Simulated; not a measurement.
# C$_{3}$H$_{6}$AlCl$_{2}$N: what the fields show

Input

```
crystal:
  periodic: [false, false, false]
  atoms:
    - {symbol: Al, position_ang: [-0.190431, -1.444199, 1.030397]}
    - {symbol: C, position_ang: [-0.872580, 0.488930, 0.571250]}
    - {symbol: Cl, position_ang: [-1.760430, -2.767579, 0.598590]}
    - {symbol: Cl, position_ang: [0.578294, -1.374049, 2.981549]}
    - {symbol: N, position_ang: [1.122381, -1.359716, -0.307632]}
    - {symbol: C, position_ang: [0.701080, -0.254909, -0.539291]}
    - {symbol: C, position_ang: [0.919552, 0.898554, -1.427642]}
    - {symbol: H, position_ang: [-1.543124, 0.188528, 1.400464]}
    - {symbol: H, position_ang: [-1.530294, 0.697788, -0.269211]}
    - {symbol: H, position_ang: [-0.367778, 1.386823, 0.919933]}
    - {symbol: H, position_ang: [1.164077, 1.790040, -0.850195]}
    - {symbol: H, position_ang: [0.028107, 1.102735, -2.020872]}
    - {symbol: H, position_ang: [1.751247, 0.646954, -2.087242]}
basis:
  gaussian: {orbitals: def2-TZVPP}
hamiltonian: {xc: pbe0, dispersion: d4}
output: {orbitals: {seedname: orbitals}}
```

Command:

```sh
dft run in.yaml --threads 4 --pin off --events-out ev --progress --plain --max-ram 66560MiB --backend cuda --devices 0, --max-vram 37GiB
```

A transition-state structure; geometry: PBE0-D4/def2-TZVP.

Theory: RKS PBE0-D4/def2-TZVPP.

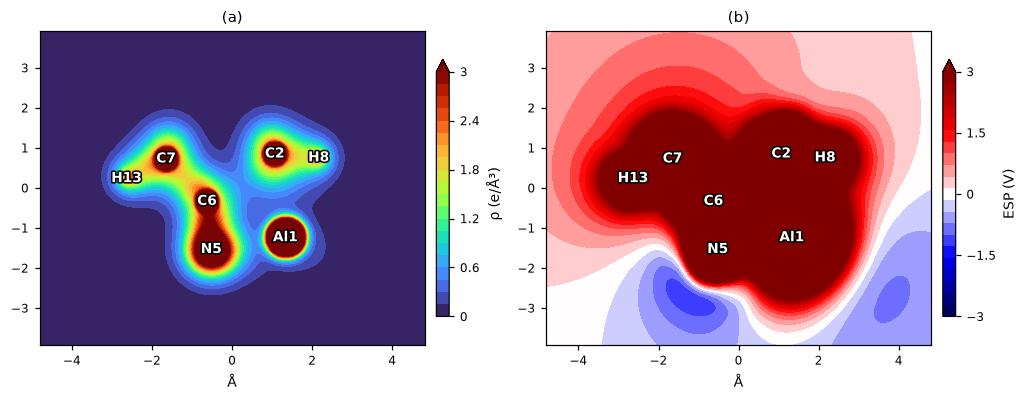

Figure 1. (a) electron density; (b) electrostatic potential on the plane of atoms Al1, C6 and C7.

> Describe what can be read from this map.

Atoms in the plane: Al, C, N and H. C–N (1.20 Å): ρ is about 3.3 e/Å³ halfway. C–C (1.47 Å): the density is about 1.8 e/Å³ at the midpoint. Al–N (1.88 Å): the density is about 0.68 e/Å³ at the midpoint. C–Al (2.10 Å): the density is about 0.49 e/Å³ at the midpoint. C–H (1.11 Å): ρ at the midpoint is about 1.8 e/Å³. In this plane, outside the dense part of the molecule, the potential is most negative (−1.2 V) near N5.

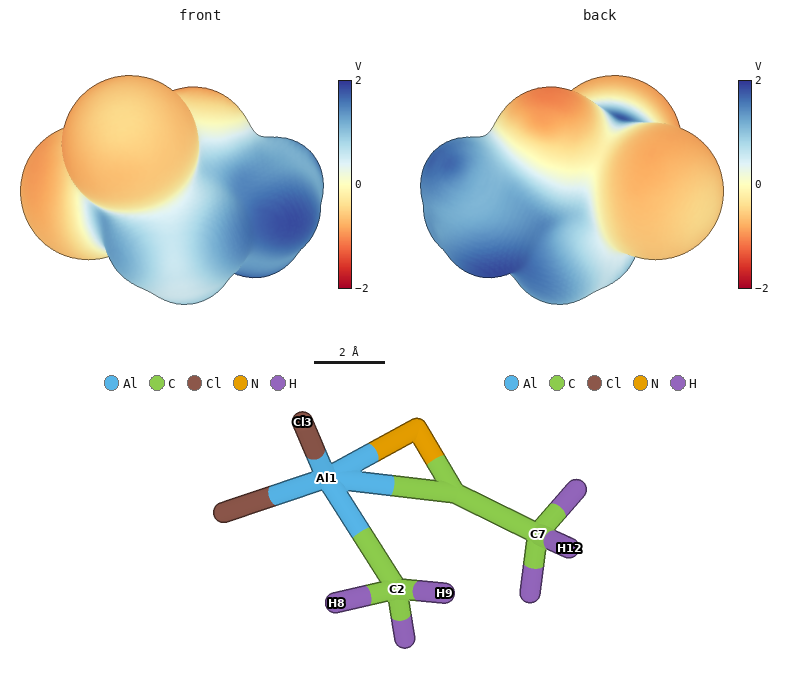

Figure 2. The molecular electrostatic potential painted on the density surface at 0.002 e/bohr³, seen from the front and from behind; red is negative and blue positive. The bare structure is drawn below in the same view.

> Which sites attract a positive test charge, and which a negative one?

A positive charge is drawn to the negative regions and a negative charge to the positive ones. The most negative region (about −1.0 V) lies over N5, the most positive (about +1.8 V) over H11 and H12. N5 is a likely acceptor of a hydrogen bond.

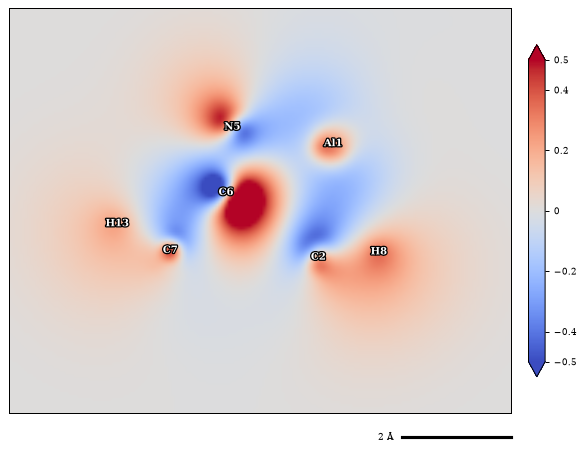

Figure 3. One frontier orbital on the plane of atoms N5, C6 and C7 (values in Å⁻³ᐟ²; the overall sign is arbitrary).

> Which orbital is it: HOMO or LUMO?

The LUMO, at −1.09 eV. It lies mainly on C6 (about 30 %), C2 (about 15 %), N5 (about 15 %), Al1 (about 10 %), H8 (about 10 %) and C7 (about 10 %).

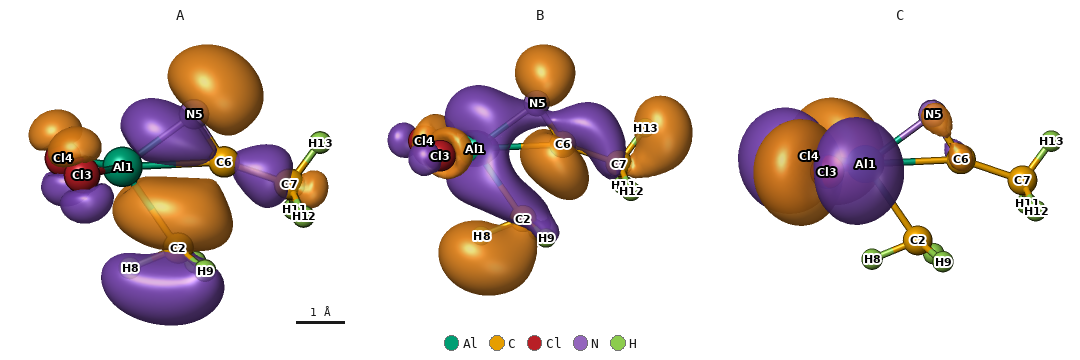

Figure 4. Three frontier orbitals at ±0.08 Å⁻³ᐟ² (orange and purple are the two phases), in no order.

> Order the three orbitals by energy and name them.

C is the HOMO−1 (−8.66 eV). It lies mainly on Cl4 (about 45 %) and Cl3 (about 45 %); largely a combination of lone pairs on Cl4 and Cl3. A is the HOMO (−7.86 eV). By Hirshfeld shares it lies mainly on N5 (about 35 %), C2 (about 30 %), Al1 (about 10 %) and C6 (about 10 %). B is the LUMO (−1.09 eV). It lies mainly on C6 (about 30 %), C2 (about 15 %), N5 (about 15 %), Al1 (about 10 %), H8 (about 10 %) and C7 (about 10 %).

> What is the HOMO–LUMO gap?

6.77 eV between the orbital energies.

The PBE0-D4/def2-TZVPP run behind this (13 atoms in its input) took 7 s on one NVIDIA H100 GPU, with 4 threads of AMD EPYC 7R13. The host and GPU were shared, so the time is rough. The program was a development build.
